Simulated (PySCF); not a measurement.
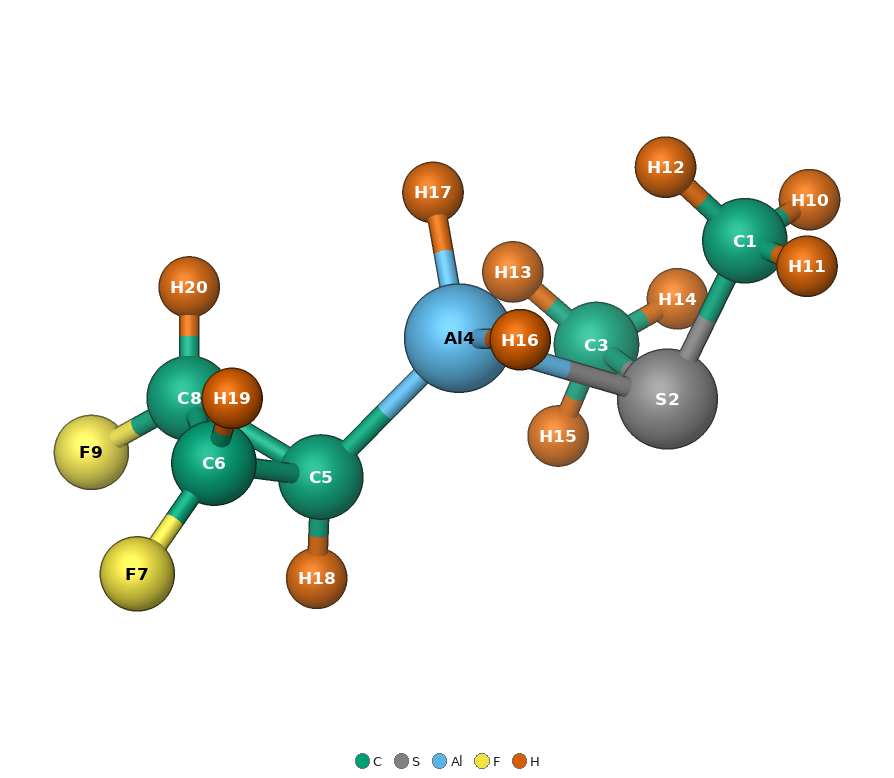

The computed structure is the end point of a GFN2-xTB optimisation. No frequency run is at hand to confirm it as a minimum. Electric field gradients from the ground-state density, PBE0/pcSseg-1 (PySCF 2.14.0), non-relativistic apart from any core potentials.

Give the largest field-gradient component, the quadrupole coupling constant and the asymmetry for 33S at S2 (Q = −67.81 mb), 27Al at Al4 (Q = 146.6 mb), 2H at H10 (Q = 2.86 mb), 2H at H11 (Q = 2.86 mb).

```tsv
atom	V_zz (a.u.)	e²qQ/h (MHz)	η
S2	−2.286	36.4	0.78
Al4	0.967	33.3	0.23
H10	0.314	0.211	0.05
H11	0.313	0.210	0.06
```

The geometry is semi-empirical. Around Al such bond lengths and angles can be off by a tenth of an ångström or more and by several degrees, and values that hang on the shape move with them.

The PBE0/pcSseg-1 NMR shielding run behind this (20 atoms in its input) took 53 s of wall time on one thread of Arm Neoverse V2, with a peak memory of 1 GiB. The host was shared with other jobs, which can slow a run.
